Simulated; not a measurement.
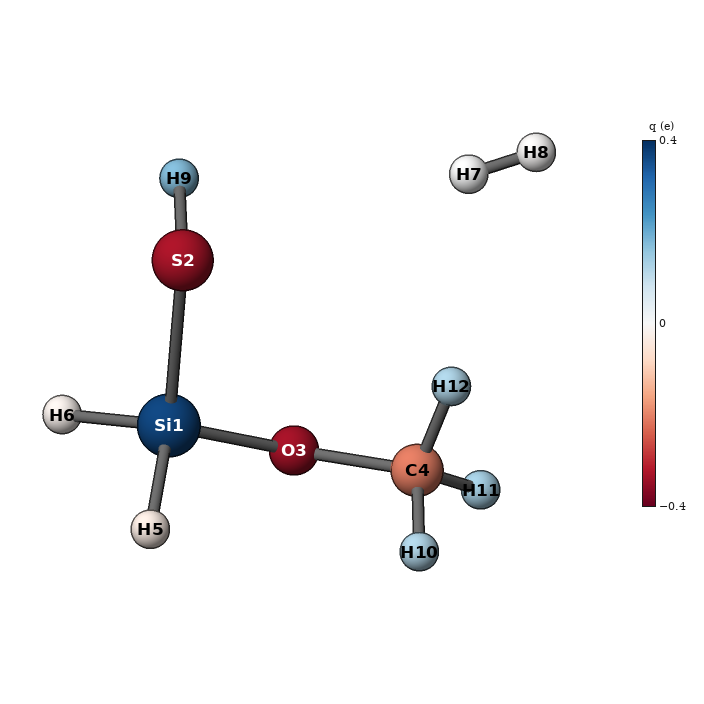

Atoms are coloured by their Mulliken charges. The computed structure is the end point of a PBE0-D4/def2-TZVP optimisation. No frequency run is at hand to confirm it as a minimum. Level of theory: RKS PBE0-D4/def2-TZVP.

Which atom carries the highest charge (most positive or least negative)?

Answer. Si1 (0.37 e).

And the lowest?

Answer. S2, O3 (−0.33 e).

Give the Mulliken charges atom by atom.

```json
{"atom": "Si1", "value (e)": "0.37"}
{"atom": "S2", "value (e)": "−0.33"}
{"atom": "O3", "value (e)": "−0.33"}
{"atom": "C4", "value (e)": "−0.20"}
{"atom": "H5", "value (e)": "−0.03"}
{"atom": "H6", "value (e)": "−0.02"}
{"atom": "H7", "value (e)": "0.00"}
{"atom": "H8", "value (e)": "−0.01"}
{"atom": "H9", "value (e)": "0.17"}
{"atom": "H10", "value (e)": "0.12"}
{"atom": "H11", "value (e)": "0.13"}
{"atom": "H12", "value (e)": "0.12"}
```

Mulliken values depend strongly on the basis set and can even reverse the polarity of a bond.

A run of the PBE0-D4/def2-TZVP calculation behind this (12 atoms in its input) needed 2.1 min on 4 threads of Arm Neoverse V1. Command: `dft run in.yaml --threads 4 --pin off --events-out ev --progress --plain --max-ram 9574MiB`. The host was shared with other jobs. The program was a development build.
